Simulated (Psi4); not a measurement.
# One shape, several levels: CH3S− (SMILES C[S-])

Aim: a comparison of 3 runs (HF/6-311+G**, MP2/cc-pVTZ, OMP2/jun-cc-pV(D+d)Z) of CH3S−. 

The calculation is run with Psi4 1.11.

## 1. The molecule

CH3S− has 5 atoms, charge -1, and is taken as a singlet. As SMILES, `C[S-]`. The coordinates come from a GFN2-xTB relaxation.

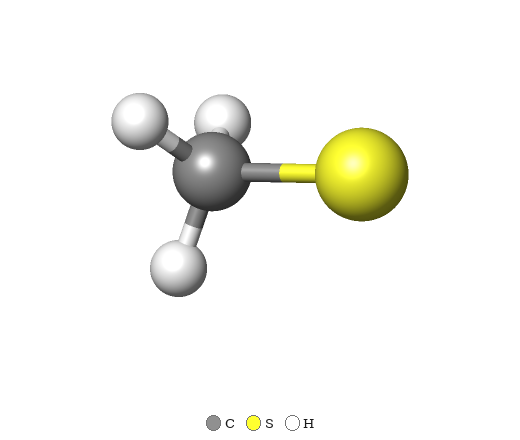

The structure, seen from a chosen angle (carbon grey, sulfur yellow, hydrogen white).

## 2. Energy and gradient at HF/6-311+G(d,p) (run 1)

File ch3s.xyz:

```xyz
5
CH3S
C     -0.112660     0.025830     0.060890
S      1.442490    -0.332230    -0.782910
H     -0.264190    -0.667200     0.897190
H     -0.956990    -0.075470    -0.630950
H     -0.108640     1.049080     0.455770
```

File ch3s.py:

```python
import psi4

psi4.set_memory('1600 MB')
psi4.set_num_threads(1)
psi4.core.set_output_file('ch3s.out', False)

with open('ch3s.xyz') as f:
    atoms = ''.join(f.readlines()[2:])
m = psi4.geometry('-1 1\n' + atoms + 'symmetry c1\nno_reorient\nno_com')

psi4.set_options({
    'basis': '6-311+G**',
    'puream': True,
    'e_convergence': 1e-09,
    'd_convergence': 1e-08,
    'scf_type': 'pk',
})

e_tot, wfn = psi4.gradient('scf', return_wfn=True)
psi4.oeprop(wfn, 'MULLIKEN_CHARGES', 'WIBERG_LOWDIN_INDICES', 'QUADRUPOLE', title='SCF')
print('gradient / Eh bohr^-1')
print(e_tot.np.round(6))
print(f'energy = {wfn.energy():.10f} Eh')
```

On the command line:

```bash
python ch3s.py
```

ch3s.out:

```text
gradient() will perform analytic gradient computation.

   => Loading Basis Set <=

    Name: 6-311+G**
    Role: ORBITAL
    Keyword: BASIS

         ---------------------------------------------------------
                                   SCF
                              RHF Reference
                        1 Threads,   1525 MiB Core
         ---------------------------------------------------------

  ==> Geometry <==

    Molecular point group: c1
    Full point group: C1

    Geometry (in Angstrom), charge = -1, multiplicity = 1:

[... 87 lines left out ...]
   @RHF iter SAD:  -436.49067818946577   -4.36491e+02   0.00000e+00
[... 2 lines left out ...]
   @RHF iter   3:  -437.15968615000975   -1.93902e-02   3.96990e-04 ADIIS/DIIS
[... 2 lines left out ...]
   @RHF iter   6:  -437.16066946224834   -6.07493e-06   7.42625e-06 DIIS
[... 2 lines left out ...]
   @RHF iter   9:  -437.16067002861286   -1.57007e-09   1.00022e-07 DIIS
[... 2 lines left out ...]
  Energy and wave function converged.
[... 32 lines left out ...]
    Nuclear Repulsion Energy =             48.2243879067854024
[... 2 lines left out ...]
    Total Energy =                       -437.1606700286943692
[... 16 lines left out ...]
 Dipole Z            :         23.1698004          -21.6169740            1.5528264
[... 70 lines left out ...]
 Dipole Z            :         23.1698004          -21.6169740            1.5528264
[... 9 lines left out ...]
 ------------------------------------------------------------------------------------
  Mulliken Charges: (a.u.)
   Center  Symbol    Alpha    Beta     Spin     Total
       1     C     3.18788  3.18788  0.00000 -0.37576
       2     S     8.43393  8.43393  0.00000 -0.86785
       3     H     0.45941  0.45941  0.00000  0.08118
       4     H     0.45934  0.45934  0.00000  0.08131
       5     H     0.45944  0.45944  0.00000  0.08112

   Total alpha = 13.00000, Total beta = 13.00000, Total charge = -1.00000

  Wiberg Bond Indices using Orthogonal Lowdin Orbitals:

  Irrep: 1 Size: 5 x 5

                 1                   2                   3                   4                   5

    1     0.00000000000000     1.46731166259950     0.96918184854720     0.96929109076163     0.96913834865040
    2     1.46731166259950     0.00000000000000     0.07347775458448     0.07348114399362     0.07347608059784
    3     0.96918184854720     0.07347775458448     0.00000000000000     0.03350244129150     0.03349738006795
    4     0.96929109076163     0.07348114399362     0.03350244129150     0.00000000000000     0.03349904815554
    5     0.96913834865040     0.07347608059784     0.03349738006795     0.03349904815554     0.00000000000000

  Atomic Valences:

 #  #
 Irrep: 1
      1:    4.374922950558719
      2:    1.687746641775449
      3:    1.109659424491134
      4:    1.109773724202298
      5:    1.109610857471736
```

Standard output:

```text
gradient / Eh bohr^-1
[[ 0.006735 -0.001732 -0.004008]
 [-0.012056  0.002777  0.006547]
 [ 0.002776 -0.004867  0.002958]
 [-0.001126 -0.001405 -0.005907]
 [ 0.003671  0.005227  0.00041 ]]
energy = -437.1606700287 Eh
```

Run time: 3.3 s. Hardware: 1 thread of Intel Xeon Platinum 8488C (Sapphire Rapids), shared host; peak memory 0.23 GiB.

## 3. The energy at MP2/cc-pVTZ (run 2)

File ch3s.json:

```json
{
  "schema_name": "qcschema_input",
  "schema_version": 1,
  "molecule": {
    "schema_name": "qcschema_molecule",
    "schema_version": 2,
    "symbols": ["C", "S", "H", "H", "H"],
    "geometry": [-0.21289655, 0.04881163, 0.11506542, 2.72591104, -0.62782371, -1.47948548, -0.49924674, -1.26082527, 1.69544338, -1.808449, -0.14261763, -1.1923227, -0.20529985, 1.98247388, 0.86128048],
    "molecular_charge": -1,
    "molecular_multiplicity": 1,
    "fix_symmetry": "c1"
  },
  "driver": "energy",
  "model": {
    "method": "mp2",
    "basis": "cc-pVTZ"
  },
  "keywords": {
    "reference": "rhf",
    "puream": true,
    "e_convergence": 1e-09,
    "d_convergence": 1e-08,
    "scf_type": "pk",
    "num_frozen_docc": 6,
    "mp2_type": "conv"
  }
}
```

On the command line:

```bash
psi4 --qcschema ch3s.json -n 1 --memory 1600MB
```

stdout:

```text
Psi4 1.11 release

   => Loading Basis Set <=

    Name: CC-PVTZ
    Role: ORBITAL
    Keyword: BASIS

         ---------------------------------------------------------
                                   SCF
                              RHF Reference
                        1 Threads,   1525 MiB Core
         ---------------------------------------------------------

  ==> Geometry <==

    Molecular point group: c1
    Full point group: C1

    Geometry (in Bohr), charge = -1, multiplicity = 1:

[... 89 lines left out ...]
   @RHF iter   2:  -437.15054437486822   -8.51746e-02   1.62737e-03 ADIIS/DIIS
[... 3 lines left out ...]
   @RHF iter   6:  -437.16617614058430   -9.13084e-06   7.01663e-06 DIIS
[... 3 lines left out ...]
   @RHF iter  10:  -437.16617725673495   -5.72982e-11   8.95296e-09 DIIS
[... 33 lines left out ...]
    Nuclear Repulsion Energy =             48.2243878985741787
[... 17 lines left out ...]
 Dipole X            :          2.9286877           -3.8318518           -0.9031641
[... 35 lines left out ...]
  CCL_ENERGY                    => (empty)
[... 55 lines left out ...]
  MAX_MOGRAD_CONVERGENCE        => (empty)
[... 52 lines left out ...]
  R_CONVERGENCE                 => (empty)
[... 35 lines left out ...]
	Memory is   1600 MB
	Cost of iabc is     72 MB
	Cost of abcd is    568 MB
	Switching to the incore algorithm for iabc..
	Switching to the incore algorithm for abcd..

	Computing MP2 energy using SCF MOs (Canonical MP2)...
	==============================================================================
	Nuclear Repulsion Energy (a.u.)    :    48.22438789857418
	SCF Energy (a.u.)                  :  -437.16617725673495
	REF Energy (a.u.)                  :  -437.16617725673495
	Alpha-Alpha Contribution (a.u.)    :    -0.04142167890701
	Alpha-Beta Contribution (a.u.)     :    -0.28363721038941
	Beta-Beta Contribution (a.u.)      :    -0.04142167890701
	Scaled_SS Correlation Energy (a.u.):    -0.02761445260468
	Scaled_OS Correlation Energy (a.u.):    -0.34036465246729
	SCS-MP2 Total Energy (a.u.)        :  -437.53415636180694
	SOS-MP2 Total Energy (a.u.)        :  -437.53490563024116
	SCSN-MP2 Total Energy (a.u.)       :  -437.31198156648770
	SCS-MP2-VDW Total Energy (a.u.)    :  -437.57065456494041
	SOS-PI-MP2 Total Energy (a.u.)     :  -437.56326935128010
	MP2 Correlation Energy (a.u.)      :    -0.36648056820344
	MP2 Total Energy (a.u.)            :  -437.53265782493838
	==============================================================================

	total time  =          2 seconds =       0.03 minutes

    Psi4 run time: 0:00:08.42
```

The result, in JSON:

```text
{
 "driver": "energy",
 "model": {
  "method": "mp2",
  "basis": "cc-pVTZ"
 },
 "success": true,
 "return_result": -437.5326578249384,
 "properties": {
  "calcinfo_nbasis": 106,
  "calcinfo_nmo": 106,
  "calcinfo_nalpha": 13,
  "calcinfo_nbeta": 13,
  "calcinfo_natom": 5,
  "nuclear_repulsion_energy": 48.22438789857418,
  "return_energy": -437.5326578249384,
  "scf_one_electron_energy": -705.5130617308412,
  "scf_two_electron_energy": 220.12249657553207,
  "scf_dipole_moment": [-0.9031640792513098, 0.20783842551929566, 0.48986309171408826],
  "scf_total_energy": -437.16617725673495,
  "scf_iterations": 10,
  "mp2_same_spin_correlation_energy": -0.08284335781402936,
  "mp2_opposite_spin_correlation_energy": -0.28363721038940615,
  "mp2_singles_energy": 0.0,
  "mp2_doubles_energy": -0.36648056820343555,
  "mp2_correlation_energy": -0.36648056820342845,
  "mp2_total_energy": -437.5326578249384
 }
}
```

It took 9.6 s on 1 thread of Intel Xeon Platinum 8488C (Sapphire Rapids), shared host; peak memory 0.7 GiB.

## 4. A single-point energy at OMP2/jun-cc-pV(D+d)Z (density fitting, density fitting for correlation) (run 3)

File calc.inp:

```
memory 1600 MB

molecule geom {
  -1 1
  C     -0.112660     0.025830     0.060890
  S      1.442490    -0.332230    -0.782910
  H     -0.264190    -0.667200     0.897190
  H     -0.956990    -0.075470    -0.630950
  H     -0.108640     1.049080     0.455770
  symmetry c1
  no_reorient
  no_com
}

set {
  basis jun-cc-pV(D+d)Z
  freeze_core true
  mp2_type df
  scf_type df
}

energy('omp2')
print_variables()
```

On the command line:

```bash
psi4 calc.inp calc.out -n 1
```

calc.out:

```text
Psi4 1.11 release

    For method 'OMP2', SCF Algorithm Type (re)set to DISK_DF.

   => Loading Basis Set <=

    Name: JUN-CC-PV(D+D)Z
    Role: ORBITAL
    Keyword: BASIS

         ---------------------------------------------------------
                                   SCF
                              RHF Reference
                        1 Threads,   1525 MiB Core
         ---------------------------------------------------------

  ==> Geometry <==

    Molecular point group: c1
    Full point group: C1

    Geometry (in Angstrom), charge = -1, multiplicity = 1:

[... 91 lines left out ...]
   @DF-RHF iter SAD:  -436.50450262315229   -4.36505e+02   0.00000e+00
[... 5 lines left out ...]
   @DF-RHF iter   6:  -437.15246204650072   -6.24923e-06   1.05301e-05 DIIS
[... 5 lines left out ...]
  Energy and wave function converged.
[... 35 lines left out ...]
    Total Energy =                       -437.1524627603010345
[... 91 lines left out ...]
  LS_THC_WEIGHTS_TOLERANCE      => (empty)
[... 74 lines left out ...]
	Warning: cc_lambda option is changed to TRUE
[... 61 lines left out ...]
	DF-MP2 Total Energy (a.u.)         :  -437.44494433161066
[... 38 lines left out ...]
  "SCF TOTAL ENERGY"                 =>    -437.152462760301
[... 11 lines left out ...]
  "SOS-OMP2 TOTAL ENERGY"            =>       0.000000000000
[... 2 lines left out ...]
  Array Variable Map:
  ----------------------------------------------------------------------------
  "CURRENT DIPOLE"                   =>      -2.883817779562 ... 1.565001509155 1 by 3
  "SCF DIPOLE"                       =>      -2.883817779562 ... 1.565001509155 1 by 3
  "SCF TOTAL ENERGIES"               =>    -436.504502623152 ... -437.152462760301 1 by 12

    Psi4 run time: 0:00:05.27
```

Wall time 6.6 s (1 thread of Intel Xeon Platinum 8488C (Sapphire Rapids), shared host); peak memory 0.27 GiB.

## 5. The series

| run | level | task | frozen core orbitals | mp2 type | energy (Eh) | HOMO energy (eV) | LUMO energy (eV) | HOMO–LUMO gap (eV) | wall time |
| --- | --- | --- | --- | --- | --- | --- | --- | --- | --- |
| 1 | HF/6-311+G** | gradient | 0 | – | -437.160670 | -2.17 | 5.55 | 7.72 | 3.3 s |
| 2 | MP2/cc-pVTZ | energy | 6 | conv | -437.532658 | -1.80 | 8.51 | 10.30 | 9.6 s |
| 3 | OMP2/jun-cc-pV(D+d)Z (density fitting, density fitting for correlation) | energy | 6 | df | -437.444944 | -2.18 | 5.47 | 7.65 | 6.6 s |

## 6. Results

| quantity | value |
| --- | --- |
| run 3: total energy | -437.44494 Eh |
| run 3: HOMO energy (Hartree–Fock orbitals) | -2.18 eV |
| run 3: LUMO energy (Hartree–Fock orbitals) | 5.47 eV |
| run 3: HOMO–LUMO gap (Hartree–Fock orbitals) | 7.65 eV |
| run 3: correlation energy (6 core orbitals frozen) | -292.5 mEh |

What this shows: All runs together took 20 s, the longest 9.6 s.
